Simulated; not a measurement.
# SnIr3: one candidate of a structure search

Aim: relax a trial structure of SnIr3 and see where it ends.

Program: an electronic-structure code. Level of theory: DFT PBE, scalar-relativistic, plane waves, PAW. These are calculated values, not measurements.

## (1) The structure to begin with

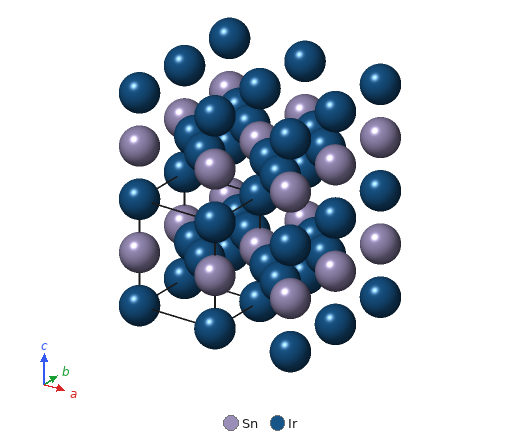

The starting structure, seen slightly off an axis (tin purple, iridium blue). 2×2×2 cells are drawn. Atoms on the faces are drawn again on the opposite ones.

Coordinates:

```
CELL_PARAMETERS angstrom
4.53441 0.00000 0.00000
-2.26720 3.92691 0.00000
0.00000 0.00000 4.08309
ATOMIC_POSITIONS crystal
Sn 0.00000 0.00000 0.50000
Ir 0.33333 0.66667 0.50000
Ir 0.66667 0.33333 0.50000
Ir 0.00000 0.00000 0.00000
```

Recipe of the guess: random cell by space group and Wyckoff sites (P6/mmm, No. 191). Its size is a rough estimate.

## (2) Probe: one point on a coarse mesh

input.yaml reads:

```yaml
crystal:
  lattice:
    - [4.53440517, 0.0, 0.0]
    - [-2.26720259, 3.92691007, 0.0]
    - [0.0, 0.0, 4.08308929]
  atoms:
    - { symbol: Sn, position: [0.0, 0.0, 0.5] }
    - { symbol: Ir, position: [0.33333333, 0.66666667, 0.5] }
    - { symbol: Ir, position: [0.66666667, 0.33333333, 0.5] }
    - { symbol: Ir, position: [0.0, 0.0, 0.0] }
basis:
  ecutwfc: 420
kpoints:
  mp_grid: { grid: [6, 6, 4] }
hamiltonian:
  xc: pbe
scf:
  occupations: { method: gaussian, width: 0.1 }
  lower_state_search: "off"
output:
  forces: true
  stress: true
  eigenvalues: true
```

Started as:

```bash
$ dft run input.yaml --threads 1 --pin off --max-ram 2560MiB --backend cpu --events-out ev --progress --plain --runs-dir out
```

Output, cut to the lines that bear on the results:

```text
Warning: RAYON_NUM_THREADS=1 ignored (pool sized by the plan → 1); use --threads N
[...]
Pseudopotentials: kind: paw
Pseudopotential: Sn, paw, valence charge 14, recommended cutoff 420 eV (normal), Sn.paw
Pseudopotential: Ir, paw, valence charge 17, recommended cutoff 420 eV (normal), Ir.paw
Functional definition: PBE
[...]
Crystal: 4 atoms, lattice volume = 72.704 Å³
Basis set: ecut = 420 eV, 1447 PW (Γ), exchange–correlation on 64×64×60 points (8 copies of the dense FFT grid, shifted against one another)
Bands: 39, of which v1, the nominal top of the filled ones, is band 33 counted from 1 (32 counted from 0)
Symmetry: 24 space group operations
Space group: P6/mmm (ITA 191), of the structure as read, at distance tolerance 4.2e-5 Å
[...]
SCF converged after 8 iterations
Free energy (F): -41817.727226 eV
[...]
E sigma→0 (E₀):  -41817.704101 eV
Entropy (-TS):   -0.046249 eV (-11.562 meV/atom)
Fermi energy:    17.822492 eV
[...]
--- Forces (eV/Å), atoms counted from 1 ---
  atom   1  Sn     0.00000000    -0.00000000     0.00000000
  atom   2  Ir     0.00000000    -0.00000000     0.00000000
  atom   3  Ir    -0.00000000     0.00000000     0.00000000
  atom   4  Ir     0.00000000    -0.00000000     0.00000000
[...]
--- Stress (GPa, compression-positive) ---
       12.862304      -0.000000       0.000000
       -0.000000      12.862304       0.000000
        0.000000       0.000000     151.420849
  P = ⅓ Tr σ = 59.0485 GPa (590.485 kbar)
--- Band table (eV; the first three rows and the last of 21) ---
[...]
```

It took 4.3 s on 1 thread of Intel Xeon at 2.70GHz, shared host; peak memory 0.38 GiB.

From the probe: pressure 59.0 GPa, largest force 0.00 eV/Å, gap on this mesh none (metal). A guess like this is first relaxed loosely on the coarse mesh.

## (3) Rough relaxation on the coarse mesh

Edit input.yaml of step 2 so:

```diff
@@ -23 +23,6 @@
   eigenvalues: true
+relax:
+  adjacent_minimum: "off"
+  f_tol: 0.04
+  max_steps: 70
+  cell: { stress_tol: 0.4 }
```

Started as:

```bash
$ dft run input.yaml --threads 1 --pin off --max-ram 2560MiB --backend cpu --events-out ev --progress --plain --runs-dir out
```

Output:

```text
Warning: RAYON_NUM_THREADS=1 ignored (pool sized by the plan → 1); use --threads N
Engine: dft, x86_64-unknown-linux-gnu
[... 4 set-up lines as earlier in the session ...]
  parameter kappa = 0.804
  parameter beta = 0.06672455060314922
  exchange = pbe_x(kappa = kappa, mu = beta*pi^2/3)
  correlation = pbe_c(beta = beta)
Crystal: 4 atoms, lattice volume = 72.704 Å³
Basis set: ecut = 420 eV, 1447 PW (Γ), exchange–correlation on 64×64×60 points (8 copies of the dense FFT grid, shifted against one another)
Bands: 39, of which v1, the nominal top of the filled ones, is band 33 counted from 1 (32 counted from 0)
[... 2 set-up lines as earlier in the session ...]
k-points: 21 of 144
Non-local potential: Sn, projectors of the file, l = 0: 2, l = 1: 2, l = 2: 2, l = 3: 2
Non-local potential: Ir, projectors of the file, l = 0: 3, l = 1: 2, l = 2: 2, l = 3: 1
PAW form: soft (Blöchl's): semilocal exchange-correlation on the pseudo side does not see the compensation charge
PAW one-centre angular grid: Sn, 590 points (default); XC on 64 Gauss nodes
PAW one-centre angular grid: Ir, 590 points (default); XC on 64 Gauss nodes
Initial density: superposition of atomic densities (neutral atoms: chi_scale 0, normalization atom), corrected by the library's trained network
Initial wavefunctions: pseudopotential atomic-orbital guess
Functional: x = pbe(κ = 0.804, μ = 0.2195149727645171), c = pbe(β = 0.06672455060314922)
SCF iter   1: F=—  HF=-41817.733962 eV  |F-HF|=—  |Δ(HF+E_count)|=         —  Δρ=1.15e-2  dr2=1.65e-1  ethr=1.77e-3  ⟨swp⟩=6.0  Hψ=3103  notcnv=0
preconditioner: auto → Kerker (q_TF=auto, 2.678 Å⁻¹)  [metal: Δε(μ)=0.011 eV  Ē_g=11.307 eV  σ=0.100 eV  W_gap=0.06  n_scr=20 (ndim 8)  ℏωp=27.9 eV  f_vac=0.004  D(μ)=9.21/eV (n_scr^D=132)]
SCF iter   2: F=—  HF=-41817.733812 eV  |F-HF|=—  |Δ(HF+E_count)|=   1.50e-4  Δρ=6.72e-3  dr2=6.53e-2  ethr=2.53e-4  ⟨swp⟩=1.0  Hψ=988  notcnv=0  defer=1
SCF iter   3: F=—  HF=-41817.727158 eV  |F-HF|=—  |Δ(HF+E_count)|=   6.65e-3  Δρ=8.99e-4  dr2=1.43e-3  ethr=1.00e-4  ⟨swp⟩=1.3  Hψ=800  notcnv=0  defer=2
SCF iter   4: F=—  HF=-41817.727107 eV  |F-HF|=—  |Δ(HF+E_count)|=   5.16e-5  Δρ=3.32e-4  dr2=5.98e-5  ethr=2.20e-6  ⟨swp⟩=2.0  Hψ=1158  notcnv=0  defer=2
SCF iter   5: F=—  HF=-41817.727226 eV  |F-HF|=—  |Δ(HF+E_count)|=   1.19e-4  Δρ=9.36e-5  dr2=1.09e-5  ethr=9.20e-8  ⟨swp⟩=2.0  Hψ=1119  notcnv=0  defer=2
SCF iter   6: F=—  HF=-41817.727225 eV  |F-HF|=—  |Δ(HF+E_count)|=   6.87e-7  Δρ=3.22e-5  dr2=1.55e-6  ethr=1.67e-8  ⟨swp⟩=2.0  Hψ=1055  notcnv=0  defer=2
SCF iter   7: F=—  HF=-41817.727226 eV  |F-HF|=—  |Δ(HF+E_count)|=   3.86e-8  Δρ=1.15e-5  dr2=1.60e-7  ethr=2.38e-9  ⟨swp⟩=2.0  Hψ=1053  notcnv=0  defer=2
SCF iter   8: F=-41817.727226 eV  HF=-41817.727226 eV  |F-HF|=2.61e-9  |Δ(HF+E_count)|=   9.82e-9  Δρ=2.75e-6  dr2=5.21e-9  ethr=1.54e-10  ⟨swp⟩=9.4  Hψ=3230  notcnv=0
SCF 1 converged in 8 iterations: F = -41817.727226 eV  dr2 = 5.21e-9
relax step   1: F+E_penalty+E_count = -41817.72722553 eV  Δ(F+E_penalty+E_count) = +0.000e0 eV  max|allowed force component| = 6.939e-17 eV/Å  Δτ_max = 0.0000 Å  P = +59.048 GPa  Ω = 72.704 Å³  (8 SCF iters, dr2 threshold 1.00e-7 eV, accepted)
Crystal: 4 atoms, lattice volume = 76.900 Å³
Basis set: ecut = 420 eV, 1497 PW (Γ), exchange–correlation on 64×64×60 points (8 copies of the dense FFT grid, shifted against one another)
Initial density: handed on by an earlier stage of this run
Initial wavefunctions: those handed on with the density
iter 1 solved again at ethr=1.42e-3 eV; its pass at ethr=3.10e-3 eV (dr2=9.25e-1 eV) is discarded
SCF iter   1: F=—  HF=-41820.483176 eV  |F-HF|=—  |Δ(HF+E_count)|=         —  Δρ=2.17e-2  dr2=9.28e-1  ethr=1.42e-3  ⟨swp⟩=1.0  Hψ=4018  notcnv=0
preconditioner: auto → LDOS  [metal: Δε(μ)=0.036 eV  Ē_g=10.966 eV  σ=0.100 eV  W_gap=0.20  n_scr=20 (ndim 8)  ℏωp=27.1 eV  f_vac=0.012  D(μ)=9.30/eV (n_scr^D=132)  β→1.0]
SCF iter   2: F=—  HF=-41820.435690 eV  |F-HF|=—  |Δ(HF+E_count)|=   4.75e-2  Δρ=1.15e-2  dr2=1.30e-1  ethr=1.42e-3  ⟨swp⟩=2.0  Hψ=916  notcnv=0
preconditioner: auto → Kerker (q_TF=auto, 2.653 Å⁻¹)  [metal: Δε(μ)=0.027 eV  Ē_g=10.990 eV  σ=0.100 eV  W_gap=0.15  n_scr=20 (ndim 8)  ℏωp=27.1 eV  f_vac=0.008  D(μ)=9.38/eV (n_scr^D=144)  β→0.5]
SCF iter   3: F=—  HF=-41820.437552 eV  |F-HF|=—  |Δ(HF+E_count)|=   1.86e-3  Δρ=1.21e-2  dr2=2.45e-1  ethr=1.99e-4  ⟨swp⟩=1.5  Hψ=978  notcnv=0
SCF iter   4: F=—  HF=-41820.420372 eV  |F-HF|=—  |Δ(HF+E_count)|=   1.72e-2  Δρ=9.72e-4  dr2=5.69e-4  ethr=1.99e-4  ⟨swp⟩=1.4  Hψ=872  notcnv=0
SCF iter   5: F=—  HF=-41820.420360 eV  |F-HF|=—  |Δ(HF+E_count)|=   1.21e-5  Δρ=4.22e-4  dr2=2.84e-4  ethr=8.76e-7  ⟨swp⟩=2.5  Hψ=1320  notcnv=0
SCF iter   6: F=—  HF=-41820.420429 eV  |F-HF|=—  |Δ(HF+E_count)|=   6.91e-5  Δρ=1.56e-4  dr2=3.28e-5  ethr=4.36e-7  ⟨swp⟩=1.0  Hψ=794  notcnv=0
SCF iter   7: F=—  HF=-41820.420428 eV  |F-HF|=—  |Δ(HF+E_count)|=   5.55e-7  Δρ=3.26e-5  dr2=1.98e-6  ethr=5.05e-8  ⟨swp⟩=1.8  Hψ=848  notcnv=0
SCF iter   8: F=—  HF=-41820.420429 eV  |F-HF|=—  |Δ(HF+E_count)|=   2.61e-7  Δρ=1.94e-5  dr2=6.01e-7  ethr=6.15e-10  ⟨swp⟩=8.4  Hψ=3218  notcnv=0
SCF iter   9: F=-41820.420429 eV  HF=-41820.420429 eV  |F-HF|=2.90e-9  |Δ(HF+E_count)|=   2.78e-8  Δρ=2.80e-6  dr2=7.21e-9  ethr=6.15e-10  ⟨swp⟩=4.1  Hψ=2620  notcnv=0
SCF 2 converged in 9 iterations: F = -41820.420429 eV  dr2 = 7.21e-9
relax step   2: F+E_penalty+E_count = -41820.42042857 eV  Δ(F+E_penalty+E_count) = -2.693e0 eV  max|allowed force component| = 6.245e-17 eV/Å  Δτ_max = 0.0000 Å  P = +36.251 GPa  Ω = 76.900 Å³  energy of the carried Pulay correction = -8.174e-3 eV  (9 SCF iters, dr2 threshold 4.00e-7 eV, accepted)
Crystal: 4 atoms, lattice volume = 81.378 Å³
Basis set: ecut = 420 eV, 1605 PW (Γ), exchange–correlation on 64×64×60 points (8 copies of the dense FFT grid, shifted against one another)
iter 1 solved again at ethr=1.02e-3 eV; its pass at ethr=3.10e-3 eV (dr2=6.61e-1 eV) is discarded
SCF iter   1: F=—  HF=-41822.065539 eV  |F-HF|=—  |Δ(HF+E_count)|=         —  Δρ=1.77e-2  dr2=6.69e-1  ethr=1.02e-3  ⟨swp⟩=1.0  Hψ=3825  notcnv=0
preconditioner: auto → LDOS  [metal: Δε(μ)=0.049 eV  Ē_g=10.619 eV  σ=0.100 eV  W_gap=0.27  n_scr=20 (ndim 8)  ℏωp=26.4 eV  f_vac=0.031  D(μ)=9.55/eV (n_scr^D=144)  β→1.0]
SCF iter   2: F=—  HF=-41822.034018 eV  |F-HF|=—  |Δ(HF+E_count)|=   3.15e-2  Δρ=9.01e-3  dr2=7.48e-2  ethr=1.02e-3  ⟨swp⟩=2.0  Hψ=919  notcnv=0
SCF iter   3: F=—  HF=-41822.029374 eV  |F-HF|=—  |Δ(HF+E_count)|=   4.64e-3  Δρ=5.54e-3  dr2=5.95e-2  ethr=1.15e-4  ⟨swp⟩=2.1  Hψ=1251  notcnv=0  defer=1
SCF iter   4: F=—  HF=-41822.024161 eV  |F-HF|=—  |Δ(HF+E_count)|=   5.21e-3  Δρ=5.64e-4  dr2=1.26e-4  ethr=9.16e-5  ⟨swp⟩=1.1  Hψ=870  notcnv=0  defer=1
SCF iter   5: F=—  HF=-41822.024196 eV  |F-HF|=—  |Δ(HF+E_count)|=   3.50e-5  Δρ=1.31e-4  dr2=1.39e-5  ethr=1.93e-7  ⟨swp⟩=2.5  Hψ=1412  notcnv=0  defer=1
SCF iter   6: F=—  HF=-41822.024194 eV  |F-HF|=—  |Δ(HF+E_count)|=   2.08e-6  Δρ=3.40e-5  dr2=4.56e-7  ethr=2.14e-8  ⟨swp⟩=2.0  Hψ=1287  notcnv=0  defer=1
SCF iter   7: F=-41822.024195 eV  HF=-41822.024195 eV  |F-HF|=2.25e-8  |Δ(HF+E_count)|=   5.94e-7  Δρ=8.89e-6  dr2=4.02e-8  ethr=6.15e-10  ⟨swp⟩=8.1  Hψ=3204  notcnv=0
SCF 3 converged in 7 iterations: F = -41822.024195 eV  dr2 = 4.02e-8
relax step   3: F+E_penalty+E_count = -41822.02419495 eV  Δ(F+E_penalty+E_count) = -1.604e0 eV  max|allowed force component| = 1.018e-16 eV/Å  Δτ_max = 0.0000 Å  P = +19.963 GPa  Ω = 81.378 Å³  energy of the carried Pulay correction = -1.643e-2 eV  (7 SCF iters, dr2 threshold 4.00e-7 eV, accepted)
[... 12 lines left out ...]
relax step   4: F+E_penalty+E_count = -41822.86207635 eV  Δ(F+E_penalty+E_count) = -8.379e-1 eV  max|allowed force component| = 1.619e-16 eV/Å  Δτ_max = 0.0000 Å  P = +10.027 GPa  Ω = 85.094 Å³  energy of the carried Pulay correction = -2.345e-2 eV  (7 SCF iters, dr2 threshold 4.00e-7 eV, accepted)
[... 12 lines left out ...]
relax step   5: F+E_penalty+E_count = -41823.14996630 eV  Δ(F+E_penalty+E_count) = -2.879e-1 eV  max|allowed force component| = 1.850e-17 eV/Å  Δτ_max = 0.0000 Å  P = +0.704 GPa  Ω = 89.870 Å³  energy of the carried Pulay correction = -3.157e-2 eV  (7 SCF iters, dr2 threshold 4.00e-7 eV, accepted)
[... 10 lines left out ...]
relax step   6: F+E_penalty+E_count = -41823.15258450 eV  Δ(F+E_penalty+E_count) = -2.618e-3 eV  max|allowed force component| = 5.551e-17 eV/Å  Δτ_max = 0.0000 Å  P = -0.063 GPa  Ω = 90.314 Å³  energy of the carried Pulay correction = -3.240e-2 eV  (5 SCF iters, dr2 threshold 4.00e-7 eV, accepted)
[... 11 lines left out ...]
relax step   7: F+E_penalty+E_count = -41823.28010033 eV  Δ(F+E_penalty+E_count) = -1.275e-1 eV  max|allowed force component| = 5.551e-17 eV/Å  Δτ_max = 0.0000 Å  P = +1.918 GPa  Ω = 90.314 Å³  stress off target by 5.19e0 GPa  SCF on the basis re-selected at this cell (its energy is not comparable with the rows above)  (6 SCF iters)
[... 12 lines left out ...]
relax step   8: F+E_penalty+E_count = -41823.30286405 eV  Δ(F+E_penalty+E_count) = -2.276e-2 eV  max|allowed force component| = 8.327e-17 eV/Å  Δτ_max = 0.0000 Å  P = +0.620 GPa  Ω = 91.456 Å³  energy of the carried Pulay correction = -6.351e-4 eV  (6 SCF iters, dr2 threshold 4.00e-7 eV, accepted)
[... 10 lines left out ...]
relax step   9: F+E_penalty+E_count = -41823.30530498 eV  Δ(F+E_penalty+E_count) = -2.441e-3 eV  max|allowed force component| = 2.776e-17 eV/Å  Δτ_max = 0.0000 Å  P = +0.035 GPa  Ω = 92.015 Å³  energy of the carried Pulay correction = -9.662e-4 eV  (5 SCF iters, dr2 threshold 4.00e-7 eV, accepted)
iter 1 solved again at ethr=1.23e-7 eV; its pass at ethr=3.10e-3 eV (dr2=8.02e-5 eV) is discarded
SCF iter   1: F=—  HF=-41823.305960 eV  |F-HF|=—  |Δ(HF+E_count)|=         —  Δρ=1.42e-4  dr2=8.66e-7  ethr=1.23e-7  ⟨swp⟩=3.8  Hψ=5227  notcnv=0
preconditioner: auto → LDOS  [metal: Δε(μ)=0.011 eV  Ē_g=9.979 eV  σ=0.100 eV  W_gap=0.06  n_scr=22 (ndim 8)  ℏωp=24.8 eV  f_vac=0.066  D(μ)=10.89/eV (n_scr^D=144)  β→1.0]
SCF iter   2: F=—  HF=-41823.306173 eV  |F-HF|=—  |Δ(HF+E_count)|=   2.13e-4  Δρ=1.49e-5  dr2=1.69e-7  ethr=1.33e-9  ⟨swp⟩=2.0  Hψ=1510  notcnv=0
SCF iter   3: F=—  HF=-41823.306173 eV  |F-HF|=—  |Δ(HF+E_count)|=   7.47e-8  Δρ=5.94e-6  dr2=2.42e-8  ethr=2.60e-10  ⟨swp⟩=2.0  Hψ=1466  notcnv=0
SCF iter   4: F=—  HF=-41823.306173 eV  |F-HF|=—  |Δ(HF+E_count)|=   3.40e-8  Δρ=1.57e-6  dr2=2.89e-9  ethr=3.73e-11  ⟨swp⟩=2.6  Hψ=1326  notcnv=0
SCF iter   5: F=-41823.306173 eV  HF=-41823.306173 eV  |F-HF|=4.58e-10  |Δ(HF+E_count)|=   1.60e-9  Δρ=6.26e-7  dr2=7.37e-10  ethr=3.94e-12  ⟨swp⟩=4.9  Hψ=2825  notcnv=0
SCF 10 converged in 5 iterations: F = -41823.306173 eV  dr2 = 7.37e-10
relax step  10: F+E_penalty+E_count = -41823.30617337 eV  Δ(F+E_penalty+E_count) = -8.684e-4 eV  max|allowed force component| = 3.469e-17 eV/Å  Δτ_max = 0.0000 Å  P = +0.016 GPa  Ω = 92.015 Å³  stress off target by 7.34e-2 GPa  SCF on the basis re-selected at this cell (its energy is not comparable with the rows above)  (5 SCF iters)
basis re-selected at this cell: Δ(F+E_penalty+E_count) = -8.684e-4 eV, ΔP = -0.018 GPa vs the last step (what re-selecting the basis moved, of the pressure what is left beyond the Pulay correction that the steps carried, after the strain that the cell walked since its last selection, with what the two solves' SCF thresholds leave and, on support functions, any second-order correction that the steps lacked; it is no measure of the basis error at this ecutwfc). This SCF's stress stands 7.34e-2 GPa from its target on what of the cell is left free (relax.cell.stress_tol is 4.00e-1 GPa) and its largest allowed force component is 3.47e-17 eV/Å (relax.f_tol is 4.00e-2 eV/Å): within both
SCF converged after 5 iterations
Free energy (F): -41823.306173 eV
Harris-Foulkes:  -41823.306173 eV  (|F-HF|=4.58e-10)
Internal energy: -41823.251709 eV  (E = F + TS)
E sigma→0 (E₀):  -41823.278941 eV
Entropy (-TS):   -0.054465 eV (-13.616 meV/atom)
Fermi energy:    13.002125 eV
--- Per-component energies (eV) ---
  E_band       = -868.009078
  E_kinetic    = 2060.793885
  E_local      = -6985.550817  (includes V_loc(G=0)·N_el)
  E_nonlocal   = 193.131709
  E_hartree    = 2956.365209
  E_xc         = -1179.453463
  E_vxc        = -986.956793  (∫ρ·V_xc dr)
  E_paw        = -31814.010387  (= ΣΔE_a)
  E_vpaw       = -1062.157592  (= ΣTr[D̂ρ^β])
  E_aug_tail   = 0.000192  (compensation charges beyond the density's cutoff)
  E_ewald      = -7054.528037
  E_smearing   = -0.054465  (= −TS)
  E_closure    = -0.000000  (closes the sum)
  Σ components = -41823.306173   (vs F -41823.306173, Δ=0.00e0)
--- Forces (eV/Å), atoms counted from 1 ---
  atom   1  Sn    -0.00000000    -0.00000000     0.00000000
  atom   2  Ir     0.00000000    -0.00000000     0.00000000
  atom   3  Ir     0.00000000     0.00000000    -0.00000000
  atom   4  Ir     0.00000000     0.00000000     0.00000000
  max |Σ_I F_I| component: 3.24e-17 eV/Å
--- Stress (GPa, compression-positive) ---
       -0.012171      -0.000000      -0.000000
       -0.000000      -0.012171      -0.000000
       -0.000000      -0.000000       0.073408
  P = ⅓ Tr σ = 0.0164 GPa (0.164 kbar)
--- Band table (eV; the first three rows and the last of 21) ---
  k-point 0: bands = ["-78.6914", "-78.6466", "-77.6265", "-35.9543", "-35.9543", "-35.6066", "-35.6066", "-35.2335", "-35.1564", "-34.8717", "-34.4653", "-34.4653", "-8.3631", "-8.2059", "-8.2059", "-8.1419", "-8.1419", "2.4763", "8.3426", "8.3426", "9.8813", "10.1638", "10.1638", "10.4343", "10.4343", "10.9502", "11.2806", "11.2806", "11.7076", "12.3065", "12.3065", "12.6014", "13.0797", "13.0797", "15.0200", "17.5193", "18.2895", "18.2895", "18.9179"]
  k-point 1: bands = ["-78.6914", "-78.6466", "-77.6264", "-35.9543", "-35.9543", "-35.6066", "-35.6066", "-35.2334", "-35.1564", "-34.8751", "-34.4654", "-34.4654", "-8.3198", "-8.2059", "-8.2059", "-8.1374", "-8.1374", "2.7286", "8.2165", "8.2165", "9.1324", "10.1661", "10.1661", "10.3119", "10.3119", "10.4897", "11.5787", "11.5787", "11.6823", "12.5090", "12.5090", "12.6827", "12.8141", "12.8141", "15.1064", "18.6333", "18.8023", "18.8023", "18.8432"]
  k-point 2: bands = ["-78.6914", "-78.6466", "-77.6264", "-35.9543", "-35.9543", "-35.6066", "-35.6066", "-35.2332", "-35.1564", "-34.8784", "-34.4655", "-34.4655", "-8.2762", "-8.2058", "-8.2058", "-8.1329", "-8.1329", "3.0439", "8.0845", "8.1019", "8.1019", "10.1866", "10.1866", "10.1885", "10.1885", "11.0852", "11.1659", "12.1609", "12.1609", "12.2593", "12.2593", "12.6980", "12.6980", "12.7674", "14.6706", "18.6825", "18.6825", "19.7017", "20.2115"]
  k-point 20: bands = ["-78.6690", "-78.6690", "-77.6263", "-35.9960", "-35.7814", "-35.7814", "-35.5643", "-35.1950", "-35.1950", "-34.8783", "-34.4657", "-34.4657", "-8.2548", "-8.2433", "-8.2433", "-8.1335", "-8.1335", "4.6349", "7.7573", "7.8714", "7.8714", "9.8028", "10.0184", "10.0184", "10.7776", "10.8423", "10.8423", "11.7515", "11.7515", "12.3379", "12.3379", "13.0395", "13.3200", "13.3200", "13.4769", "13.5805", "16.2186", "16.2186", "21.7953"]
--- Relaxed structure (8 steps of the walk, 8 accepted, 2 SCFs on fresh bases) ---
  F+E_penalty+E_count = -41823.30617337 eV   max|allowed force component| = 3.469e-17 eV/Å   (the final SCF, on the basis selected at the relaxed cell)
  cell:  # Å, volume = 92.0148 Å³
    - [4.6071065656563945, 2.9330354629138947e-9, 0.0]
    - [-2.30355328536828, 3.9898713223339994, 0.0]
    - [0.0, 0.0, 5.0057686454478185]
  atoms:
    - { symbol: Sn, position: [-1.0087079718519699e-35, -1.1494783940115175e-36, 0.5000000000000001] }
    - { symbol: Ir, position: [0.3333333333333332, 0.6666666666666666, 0.5000000000000001] }
    - { symbol: Ir, position: [0.6666666666666666, 0.33333333333333337, 0.5000000000000001] }
    - { symbol: Ir, position: [3.4413932065000335e-36, -6.385991144335794e-37, 0.0] }
```

It took 46 s on 1 thread of Intel Xeon at 2.70GHz, shared host; peak memory 0.42 GiB.

Step by step:

| step | E - E(step 1) (eV/cell) | largest force component (eV/Å) | pressure (GPa) | volume (Å³) |
| --- | --- | --- | --- | --- |
| 1 | 0.0000 | 0.0000 | 59.05 | 72.70 |
| 2 | -2.6932 | 0.0000 | 36.25 | 76.90 |
| 3 | -4.2970 | 0.0000 | 19.96 | 81.38 |
| 4 | -5.1348 | 0.0000 | 10.03 | 85.09 |
| 5 | -5.4227 | 0.0000 | 0.70 | 89.87 |
| 6 | -5.4254 | 0.0000 | -0.06 | 90.31 |
| 7 | -5.5529 | 0.0000 | 1.92 | 90.31 |
| 8 | -5.5756 | 0.0000 | 0.62 | 91.46 |
| 9 | -5.5781 | 0.0000 | 0.03 | 92.01 |
| 10 | -5.5789 | 0.0000 | 0.02 | 92.01 |

Step 1 is the start. Steps 7, 10 each repeat the geometry before them on a plane-wave basis chosen anew, so the energy can jump there without any move.

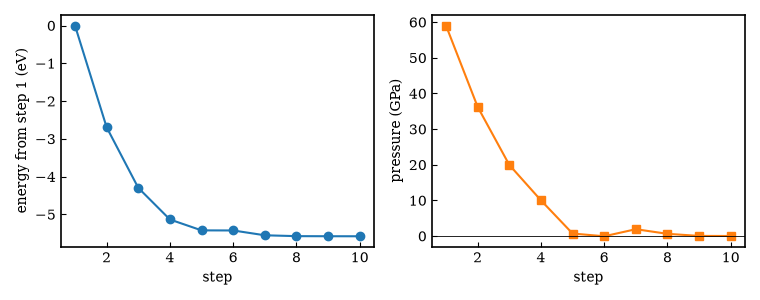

Energy and pressure along the relaxation.

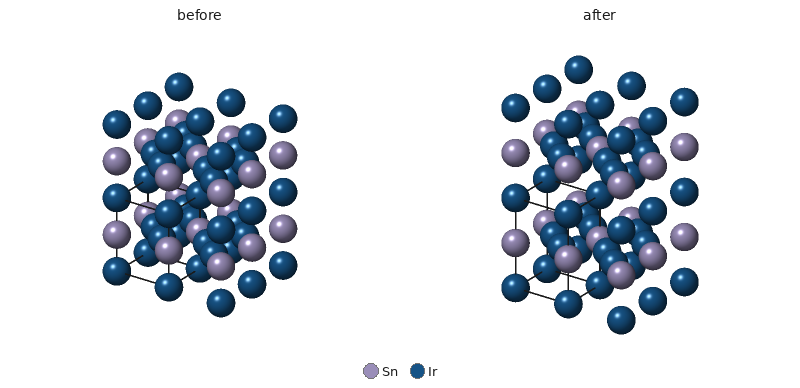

The structure before (left) and after (right) the relaxation, drawn at the same scale.

|  | before | after | change |
| --- | --- | --- | --- |
| a (Å) | 4.534 | 4.607 | +1.6 % |
| b (Å) | 4.534 | 4.607 | +1.6 % |
| c (Å) | 4.083 | 5.006 | +22.6 % |
| volume (Å³/atom) | 18.18 | 23.00 | +26.6 % |
| shortest distance (Å) | 2.042 | 2.503 | +22.6 % |
| space group (0.01 Å) | P6/mmm | P6/mmm | same |

Forces and stress were held to the start's 24 operations: a distortion of lower symmetry was not tested.

(Continued in part 2 of 3.)
